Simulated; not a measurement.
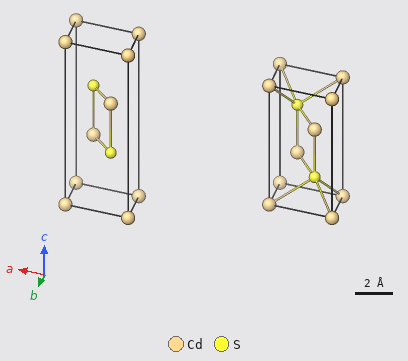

Two geometries of solid Cd₃S₂ (built on the A-type sesquioxide_164 type) (coarse preliminary run), drawn at one scale. One is the start of a relaxation, the other its converged end. The picture is a ball-and-stick view of the cell of the calculation, seen from a free direction.

The calculation used DFT PBE, scalar-relativistic, plane waves, PAW. Set-up: plane-wave cutoff 420 eV; k-point mesh 6 × 6 × 4; occupations gaussian; smearing width 0.1 eV; no spin polarisation; cell and atoms relaxed; force threshold 0.04 eV/Å; at most 70 steps.

**Which one is relaxed?**

The left one is the relaxed one. Case: anti-A-type sesquioxide type (P-3m1, No. 164). After 10 accepted moves (12 points after the start) the energy has fallen by 165 meV per atom. The largest force component goes from 0.25 to 0.0019 eV/Å. The pressure goes from 5.55 to 0.13 GPa. The SCF was repeated twice at an unchanged geometry on a basis and grid sized afresh for the cell, which shifted the energy by 9.2 meV per atom at most. The largest moves relative to the cell, 0.78 Å, are those of S atoms. Largest moves by element: S 0.78 Å, Cd 0.12 Å. The volume changes by +36.0 %, with a = b 4.353 → 4.342 Å (−0.3 %), c 6.773 → 9.259 Å (+36.7 %). Some distances before and after: Cd–S 3.012 → 3.944 Å, Cd–S 2.709 → 2.804 Å, Cd–S 2.621 → 2.533 Å. Near contacts open: Cd–S (3.01 → 3.94 Å). Bond angles that change, for instance: S–Cd–S 106.5° → 98.3°, Cd–S–Cd 73.5° → 81.7°, Cd–S–Cd 112.3° → 118.0°. The space group stays P-3m1 (No. 164).

Time and hardware: the PBE cell relaxation behind this (5 atoms in its input) took 46 s of wall time on one thread of Intel Xeon 6975P-C (Granite Rapids), with a peak memory of 0.47 GiB. Launch command: `dft run input.yaml --threads 1 --pin off --max-ram 2560MiB --backend cpu --events-out ev --progress --plain --runs-dir out`. The host was shared, so the time is rough. The program was a development build.
